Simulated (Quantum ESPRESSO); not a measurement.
# The crystal structure of ZnCdTe₂

ZnCdTe₂, tetragonal, space group P4̄m2 (No. 115); a = 4.429 Å and c = 6.323 Å. This is the relaxed structure, by PBEsol in Quantum ESPRESSO.

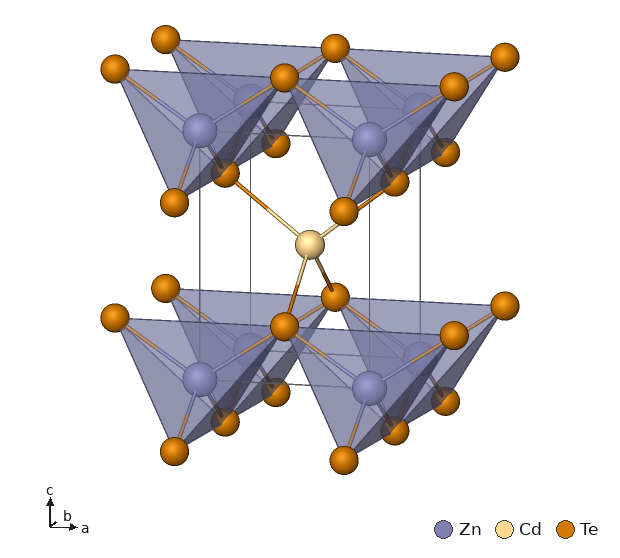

The Zn atoms sit inside the shaded polyhedra. The frame is the conventional cell. Atoms beyond the cell are drawn where they complete the neighbours of those inside.

Each Zn has four Te neighbours, 2.65 Å away, at the corners of a tetrahedron. Each Cd has four Te neighbours, 2.80 Å away, at the corners of a tetrahedron. The ZnTe₄ tetrahedra share corners with one another. The CdTe₄ tetrahedra share corners with one another. Each Te is bound to two Cd and two Zn. The bonds link all atoms into one three-dimensional net.

With 1 formula unit in a cell of 124.0 Å³ the density is 5.80 g/cm³. This arrangement was built for the calculation; it isn't taken from a measured crystal.

Cost of the run (Quantum ESPRESSO's pw.x, cell relaxation, PBEsol, ZnCdTe2, 4 atoms, k-mesh 6×6×4, cutoff 45 Ry): 4.4 min of wall time on 4 MPI ranks of Arm Neoverse V2, shared host.

[This study's Quantum ESPRESSO runs used version 7.5.]
